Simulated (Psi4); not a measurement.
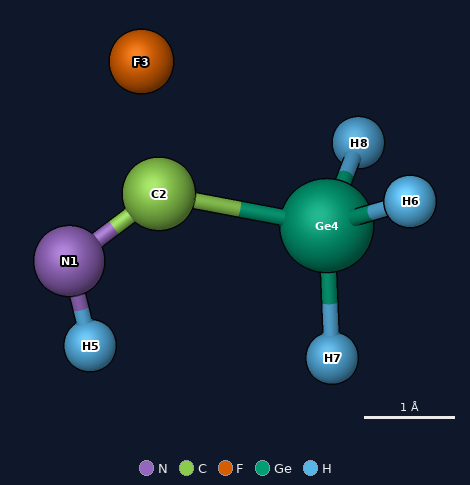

**Figure 1.** The input geometry (ball-and-stick view, seen at a tilt; atoms are numbered from 1 in the order of the input). Sticks mark near contacts. Bond lengths as drawn: C–Ge 1.98 Å, C–N 1.25 Å, Ge–H 1.53 Å and H–N 1.02 Å.

**Single-point calculation of CH$_{4}$FGeN**

System: CH$_{4}$FGeN.
Method: BP86/def2-SVP, RKS (Psi4 1.11).

Input file (calc.py)
```python
import psi4

psi4.set_memory('1600 MB')
psi4.set_num_threads(1)
psi4.core.set_output_file('ch4fgen.out', False)

with open('ch4fgen.xyz') as f:
    atoms = ''.join(f.readlines()[2:])
geom = psi4.geometry('0 1\n' + atoms + 'symmetry c1')

options = {'basis': 'def2-SVP'}
psi4.set_options(options)

energy_value, wavefunction = psi4.energy('bp86', molecule=geom, return_wfn=True)
print('E =', round(energy_value, 9))
```

File ch4fgen.xyz
```
8
CH4FGeN
N      1.861510     0.245457    -0.545991
C      0.873710     0.050457     0.188109
F      1.137400    -0.127100     1.702400
Ge    -1.054290    -0.080643    -0.232991
H      1.582810     0.348557    -1.517391
H     -1.800590     1.030057     0.512809
H     -1.184090     0.094757    -1.751391
H     -1.565090    -1.456443     0.206209
```

Command:
```bash
python calc.py
```

Output
```
=> Loading Basis Set <=

    Name: DEF2-SVP
    Role: ORBITAL
    Keyword: BASIS

         ---------------------------------------------------------
                                   SCF
                              RKS Reference
                        1 Threads,   1525 MiB Core
         ---------------------------------------------------------

  ==> Geometry <==

    Molecular point group: c1
    Full point group: C1

    Geometry (in Angstrom), charge = 0, multiplicity = 1:

       Center              X                  Y                   Z               Mass
    ------------   -----------------  -----------------  -----------------  -----------------
         N            2.046655479878     0.280561406199    -0.604240057942    14.003074004430
         C            1.058855479878     0.085561406199     0.129859942058    12.000000000000
         F            1.322545479878    -0.091995593801     1.644150942058    18.998403162730
         GE          -0.869144520122    -0.045538593801    -0.291240057942    73.921177761000
         H            1.767955479878     0.383661406199    -1.575640057942     1.007825032230
         H           -1.615444520122     1.065161406199     0.454559942058     1.007825032230
         H           -0.998944520122     0.129861406199    -1.809640057942     1.007825032230
         H           -1.379944520122    -1.421338593801     0.147959942058     1.007825032230

  Running in c1 symmetry.

  Rotational constants: A =      0.29076  B =      0.08923  C =      0.07009 [cm^-1]
  Rotational constants: A =   8716.80803  B =   2675.03891  C =   2101.19470 [MHz]
  Nuclear repulsion =  250.981608580606490

  Charge       = 0
  Multiplicity = 1
  Electrons    = 58
  Nalpha       = 29
  Nbeta        = 29

  ==> Algorithm <==

  SCF Algorithm Type is DF.
  DIIS enabled.
  MOM disabled.
  Fractional occupation disabled.
  Guess Type is SAD.
  Energy threshold   = 1.00e-06
  Density threshold  = 1.00e-06
  Integral threshold = 1.00e-12

  ==> Primary Basis <==

  Basis Set: DEF2-SVP
    Blend: DEF2-SVP
    Number of shells: 42
    Number of basis functions: 94
    Number of Cartesian functions: 100
    Spherical Harmonics?: true
    Max angular momentum: 2

  ==> DFT Potential <==

   => LibXC <=

    Version 7.1.2

   => Composite Functional: BP86 <=

    BP86 GGA Exchange-Correlation Functional

    Deriv               =              1
    GGA                 =           TRUE
    Meta                =          FALSE

    Exchange Hybrid     =          FALSE
    MP2 Hybrid          =          FALSE

   => Exchange Functionals <=

    1.0000     XC_GGA_X_B88

   => Correlation Functionals <=

    1.0000     XC_GGA_C_P86

   => LibXC Density Thresholds  <==

    XC_GGA_C_P86:  1.00E-15
    XC_GGA_X_B88:  1.00E-15

   => Molecular Quadrature <=

    Radial Scheme          =       TREUTLER
    Pruning Scheme         =           NONE
    Nuclear Scheme         =       TREUTLER

    Blocking Scheme        =         OCTREE
    BS radius alpha        =              1
    Pruning alpha          =              1
    Radial Points          =             75
    Spherical Points       =            302
    Total Points           =         173222
    Total Blocks           =           1350
    Max Points             =            256
    Max Functions          =             92
    Weights Tolerance      =       1.00E-15

   => Loading Basis Set <=

    Name: (DEF2-SVP AUX)
    Role: JKFIT
    Keyword: DF_BASIS_SCF

  ==> Integral Setup <==

  DFHelper Memory: AOs need 0.041 GiB; user supplied 0.774 GiB.
  SCF_SUBTYPE=INCORE selected. In-core MEM_DF algorithm will be used.
  Using in-core AOs.

  ==> MemDFJK: Density-Fitted J/K Matrices <==

    J tasked:                   Yes
    K tasked:                    No
    wK tasked:                   No
    Memory [MiB]:               792
    Algorithm:                 Core
    Schwarz Cutoff:           1E-12
    Mask sparsity (%):       2.3993
    Fitting Condition:        1E-10

   => Auxiliary Basis Set <=

  Basis Set: (DEF2-SVP AUX)
    Blend: DEF2-UNIVERSAL-JKFIT
    Number of shells: 159
    Number of basis functions: 567
    Number of Cartesian functions: 726
    Spherical Harmonics?: true
    Max angular momentum: 5

  Cached 100.0% of DFT collocation blocks in 0.344 [GiB].

  Minimum eigenvalue in the overlap matrix is 4.4267969006E-03.
  Reciprocal condition number of the overlap matrix is 9.5581092680E-04.
    Using symmetric orthogonalization.

  ==> Pre-Iterations <==

  SCF Guess: Superposition of Atomic Densities via on-the-fly atomic UHF (no occupation information).

   -------------------------
    Irrep   Nso     Nmo
   -------------------------
     A         94      94
   -------------------------
    Total      94      94
   -------------------------

  ==> Iterations <==

                           Total Energy        Delta E     RMS |[F,P]|

   @DF-RKS iter SAD: -2268.56040978525834   -2.26856e+03   0.00000e+00
   @DF-RKS iter   1: -2270.25219730878962   -1.69179e+00   2.72942e-02 DIIS/ADIIS
   @DF-RKS iter   2: -2261.49393538832874    8.75826e+00   8.36523e-02 DIIS/ADIIS
   @DF-RKS iter   3: -2271.48194935362380   -9.98801e+00   1.47309e-02 DIIS/ADIIS
   @DF-RKS iter   4: -2271.80645587028766   -3.24507e-01   5.35943e-03 DIIS/ADIIS
   @DF-RKS iter   5: -2271.91112357516977   -1.04668e-01   1.77588e-03 DIIS/ADIIS
   @DF-RKS iter   6: -2271.92065042641434   -9.52685e-03   8.18135e-04 DIIS/ADIIS
   @DF-RKS iter   7: -2271.92263335920006   -1.98293e-03   2.88846e-04 DIIS/ADIIS
   @DF-RKS iter   8: -2271.92294016140750   -3.06802e-04   3.12843e-05 DIIS
   @DF-RKS iter   9: -2271.92294464547558   -4.48407e-06   5.49972e-06 DIIS
   @DF-RKS iter  10: -2271.92294479804787   -1.52572e-07   8.96373e-07 DIIS
  Energy and wave function converged.

  ==> Post-Iterations <==

   Electrons on quadrature grid:
      Ntotal   =   57.9999908342 ; deviation = -9.166e-06

    Orbital Energies [Eh]
    ---------------------

    Doubly Occupied:

       1A   -397.170540     2A    -49.200419     3A    -43.826687
       4A    -43.826162     5A    -43.826079     6A    -24.263133
       7A    -14.032631     8A    -10.031438     9A     -6.000379
      10A     -4.219366    11A     -4.217803    12A     -4.217439
      13A     -1.126380    14A     -1.125302    15A     -1.125146
      16A     -1.122966    17A     -1.122828    18A     -1.022453
      19A     -0.849762    20A     -0.568468    21A     -0.526555
      22A     -0.433945    23A     -0.392331    24A     -0.373016
      25A     -0.337874    26A     -0.326250    27A     -0.301643
      28A     -0.288902    29A     -0.254894

    Virtual:

      30A     -0.070023    31A     -0.016188    32A     -0.011861
      33A      0.015609    34A      0.035251    35A      0.039133
      36A      0.089695    37A      0.172742    38A      0.225981
      39A      0.242384    40A      0.264527    41A      0.321565
      42A      0.328898    43A      0.392356    44A      0.418324
      45A      0.431350    46A      0.463474    47A      0.504849
      48A      0.531931    49A      0.571949    50A      0.597206
      51A      0.669236    52A      0.729733    53A      0.742140
      54A      0.768142    55A      0.794080    56A      0.804042
      57A      0.916526    58A      1.035211    59A      1.138508
      60A      1.145831    61A      1.263666    62A      1.279093
      63A      1.310859    64A      1.420047    65A      1.424088
      66A      1.467034    67A      1.513512    68A      1.525811
      69A      1.621042    70A      1.623950    71A      1.705518
      72A      1.713675    73A      1.752568    74A      1.808083
      75A      1.824207    76A      1.833498    77A      1.934779
      78A      2.068548    79A      2.122614    80A      2.344597
      81A      2.419124    82A      2.425893    83A      2.486275
      84A      2.583496    85A      2.591838    86A      2.622429
      87A      2.659076    88A      2.979326    89A      3.010567
      90A      3.012204    91A      3.077300    92A      3.085514
      93A      3.290114    94A      3.490958

    Final Occupation by Irrep:
              A
    DOCC [    29 ]
    NA   [    29 ]
    NB   [    29 ]

  @DF-RKS Final Energy: -2271.92294479804787

   => Energetics <=

    Nuclear Repulsion Energy =            250.9816085806064905
    One-Electron Energy =               -3660.6614442272239103
    Two-Electron Energy =                1241.2054833835320551
    DFT Exchange-Correlation Energy =    -103.4485925349626996
    Empirical Dispersion Energy =           0.0000000000000000
    VV10 Nonlocal Energy =                  0.0000000000000000
    Total Energy =                      -2271.9229447980478653

Computation Completed

Properties will be evaluated at   0.000000,   0.000000,   0.000000 [a0]

Properties computed using the SCF density matrix

 Multipole Moments:

 ------------------------------------------------------------------------------------
     Multipole            Electronic (a.u.)      Nuclear  (a.u.)        Total (a.u.)
 ------------------------------------------------------------------------------------

 L = 1.  Multiply by 2.5417464519 to convert [e a0] to [Debye]
 Dipole X            :         -5.7349196            4.8067600           -0.9281596
 Dipole Y            :         -0.6151319            0.6603621            0.0452302
 Dipole Z            :          0.4172123           -1.4278853           -1.0106730
 Magnitude           :                                                    1.3729479

 ------------------------------------------------------------------------------------

	total time  =          6 seconds =       0.10 minutes
```

Standard output
```
E = -2271.922944798
```

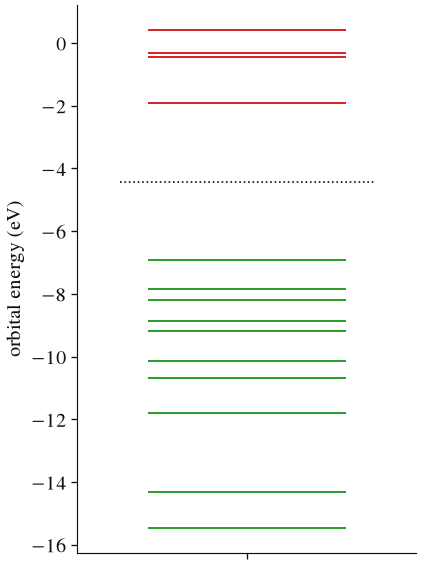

**Figure 2.** Orbital energies near the frontier; the dotted line parts filled from empty levels, and levels within 0.02 eV of each other stand side by side. Highest filled −6.94 eV, lowest empty −1.91 eV, 5.03 eV apart.

Key numbers

| quantity | value |
| --- | --- |
| outcome | converged |
| total energy | −2271.922945 hartree |
| basis functions | 94 |
| HOMO | −6.94 eV |
| LUMO | −1.91 eV |
| dipole moment | 3.49 D |
| hardware | 1 thread of Intel Xeon @ 2.50GHz (Skylake/Cascade Lake), 64 GiB of memory available, shared host |
| wall time | 7.5 s |
| peak memory | 0.61 GiB |
